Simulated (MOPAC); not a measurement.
# C3H9BO (SMILES BOC(C)C): PM6

What is the vertical ionisation energy of C3H9BO at PM6? 

The results are computed with MOPAC 23.2.5.

### 1 Starting point

C3H9BO has 14 atoms, charge 0, and is taken as a singlet. As SMILES, `BOC(C)C`. Geometry: optimised at PM6. This is one conformer, not always the lowest.

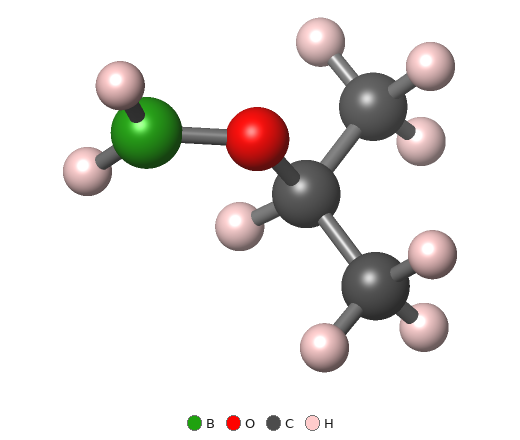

The structure, seen from a chosen angle (boron green, oxygen red, carbon dark grey, hydrogen pink).

### 2 Vibrational wavenumbers at PM6

The input, calc.mop:

```
FORCE THERMO(200,600,200) PM6 AUX(PRECISION=6) T=10M THREADS=1

BOC(C)C
B -1.351108 1 1.677437 1 0.609920 1
O -0.154256 1 1.099974 1 0.331974 1
C -0.092379 1 -0.298429 1 -0.064655 1
C 0.505816 1 -0.301424 1 -1.465593 1
C 0.790090 1 -0.978752 1 0.973989 1
H -2.366050 1 1.070916 1 0.541289 1
H -1.227162 1 2.814561 1 0.913749 1
H -1.123921 1 -0.720941 1 -0.061824 1
H 0.698999 1 -1.318342 1 -1.821730 1
H -0.158997 1 0.191170 1 -2.185185 1
H 1.456714 1 0.249008 1 -1.488591 1
H 1.751923 1 -0.456859 1 1.075579 1
H 1.000488 1 -2.019548 1 0.707988 1
H 0.321511 1 -0.968125 1 1.965335 1
```

Launch:

```
$ mopac calc.mop
```

calc.out:

```text
MOPAC v23.2.5
PM6 CALCULATION RESULTS
[...]
           Empirical Formula: C3 H9 O B  =    14 atoms
      MOLECULAR POINT GROUP   :   Cs
[...]
 DIPOLE           X         Y         Z       TOTAL
 POINT-CHG.     0.513     1.898     0.001     1.966
 HYBRID         0.561    -0.130     0.004     0.576
 SUM            1.074     1.768     0.005     2.069
          GRADIENT NORM =   0.03338
[...]
          ZERO POINT ENERGY      69.758 KCAL/MOL
[...]
 FREQUENCY            26.91         B  1 -- O  2         +16.4% (999.0%)      0.0%
[...]
 FREQUENCY           118.85         C  4 -- H  9         +17.0% (330.0%)      0.6%
[...]
 FREQUENCY          2789.98         C  5 -- H 13         +17.0% ( 39.7%)     95.1%
[...]
 FREQUENCY          2793.82         C  4 -- H  9         +17.5% ( 40.3%)     95.6%
[...]
 FREQUENCY          2844.63         B  1 -- H  6         +58.2% ( 76.4%)     96.1%
[...]
 FREQUENCY          2954.07         B  1 -- H  7         +57.4% ( 77.3%)     98.6%
[...]
   TEMP. (K)   PARTITION FUNCTION   H.O.F.    ENTHALPY  HEAT CAPACITY ENTROPY
                                   KCAL/MOL   CAL/MOLE    CAL/K/MOL  CAL/K/MOL
 298.00  VIB.     0.1114D+03                  2760.5812    18.4174    18.6294
         ROT.     0.9252D+05                   888.2803     2.9808    25.7048
         INT.     0.1031D+08                  3648.8615    21.3982    44.3343
         TRA.     0.5896D+27                  1480.4672     4.9680    38.7330
         TOT.                      -77.005    5129.3287    26.3662    83.0672
 200.00  VIB.     0.2373D+02                  1274.1361    12.1419    12.6638
         ROT.     0.5087D+05                   596.1613     2.9808    24.5161
[...]
           FORCE CONSTANT IN CARTESIAN COORDINATES (Millidynes/A)
    ATOM   CHEMICAL       X               Y               Z
   NUMBER   SYMBOL  FORCE CONSTANT  FORCE CONSTANT  FORCE CONSTANT
      1       B        8.556928        8.129749        1.616831
      2       O        7.967521        4.456653        1.037276
      3       C        7.267000        6.562808        7.920340
      4       C        6.684765        6.445144        6.952510
      5       C        6.696093        6.443164        6.943163
      6       H        1.742791        3.368003        0.258989
      7       H        1.168152        3.990764        0.259945
      8       H        2.138655        2.667667        0.783812
      9       H        1.962729        2.737876        0.661067
     10       H        1.818963        0.517228        3.021793
[...]
 * JOB ENDED NORMALLY *
[...]
```

Run time: 0.18 s. Hardware: 1 thread of Arm Neoverse V2, shared host.

### 3 The doublet cation: the energy at PM6

The input, run.mop:

```
PM6 UHF 1SCF DOUBLET DISP CHARGE=1 AUX(PRECISION=6) T=10M THREADS=1
PM6 energy

B     -1.351108 +1     1.677437 +1     0.609920 +1
O     -0.154256 +1     1.099974 +1     0.331974 +1
C     -0.092379 +1    -0.298429 +1    -0.064655 +1
C      0.505816 +1    -0.301424 +1    -1.465593 +1
C      0.790090 +1    -0.978752 +1     0.973989 +1
H     -2.366050 +1     1.070916 +1     0.541289 +1
H     -1.227162 +1     2.814561 +1     0.913749 +1
H     -1.123921 +1    -0.720941 +1    -0.061824 +1
H      0.698999 +1    -1.318342 +1    -1.821730 +1
H     -0.158997 +1     0.191170 +1    -2.185185 +1
H      1.456714 +1     0.249008 +1    -1.488591 +1
H      1.751923 +1    -0.456859 +1     1.075579 +1
H      1.000488 +1    -2.019548 +1     0.707988 +1
H      0.321511 +1    -0.968125 +1     1.965335 +1
```

Launch:

```
$ mopac run.mop
```

run.out, shortened:

```text
MOPAC v23.2.5
PM6 CALCULATION RESULTS
[...]
           Empirical Formula: C3 H9 O B  =    14 atoms
      MOLECULAR POINT GROUP   :   Cs
[...]
     SCF FIELD WAS ACHIEVED
[...]
                              SUM =        161.41780 KCAL/MOL = FINAL HEAT OF FORMATION
          TOTAL ENERGY            =       -827.52444 EV
          ELECTRONIC ENERGY       =      -3174.68686 EV
          CORE-CORE REPULSION     =       2347.16241 EV
          COSMO AREA              =        126.86 SQUARE ANGSTROMS
          COSMO VOLUME            =        114.91 CUBIC ANGSTROMS
          IONIZATION POTENTIAL    =         16.708397 EV
          ALPHA SOMO LUMO (EV)    =        -16.851 -5.204
          BETA  SOMO LUMO (EV)    =        -16.708-10.028
          NO. OF ALPHA ELECTRONS  =         15
          NO. OF BETA  ELECTRONS  =         14
          MOLECULAR WEIGHT        =         71.9135         POINT GROUP:  Cs
[...]
                             CARTESIAN COORDINATES
   1    B       -1.351108000     1.677437000     0.609920000
[...]
              NET ATOMIC CHARGES AND DIPOLE CONTRIBUTIONS
  ATOM NO.   TYPE          CHARGE      No. of ELECS.   s-Pop       p-Pop
    1          B           0.378551        2.6214     1.09633     1.52512
    2          O          -0.283646        6.2836     1.75035     4.53330
    3          C           0.251170        3.7488     1.12106     2.62777
    4          C          -0.547999        4.5480     1.09669     3.45131
    5          C          -0.547183        4.5472     1.09655     3.45064
    6          H           0.218174        0.7818     0.78183
    7          H           0.200583        0.7994     0.79942
    8          H           0.131336        0.8687     0.86866
    9          H           0.212440        0.7876     0.78756
   10          H           0.182864        0.8171     0.81714
   11          H           0.204138        0.7959     0.79586
   12          H           0.203988        0.7960     0.79601
[...]
 DIPOLE           X         Y         Z       TOTAL
 POINT-CHG.    -4.964     2.602     1.229     5.738
 HYBRID         0.468     0.138    -0.010     0.488
 SUM           -4.496     2.740     1.219     5.404
[...]
                    (S**2)  =    0.766421
[...]
 * JOB ENDED NORMALLY *
[...]
```

Run time: 0.04 s. Hardware: 1 thread of Arm Neoverse V2, shared host.

### 4 Summary of results

Level: PM6.

| quantity | value |
| --- | --- |
| run 2, PM6: heat of formation | -77.0 kcal/mol |
| run 2, PM6: lowest harmonic wavenumber | 27 cm⁻¹ |
| run 2, PM6: highest harmonic wavenumber | 2954 cm⁻¹ |
| run 2, PM6: zero-point energy | 291.9 kJ/mol |
| doublet cation: total energy | -30.41096 Eh |
| doublet cation: HOMO energy (α spin) | -16.85 eV |
| doublet cation: heat of formation | 161.4 kcal/mol |
| doublet cation: ⟨S²⟩ | 0.766 |
| vertical ionisation energy (to the doublet cation) | 10.339 eV |

The vertical ionisation energy comes to 10.34 eV (238 kcal/mol). All 36 modes are real, though the softest (27 cm⁻¹) is within numerical noise.
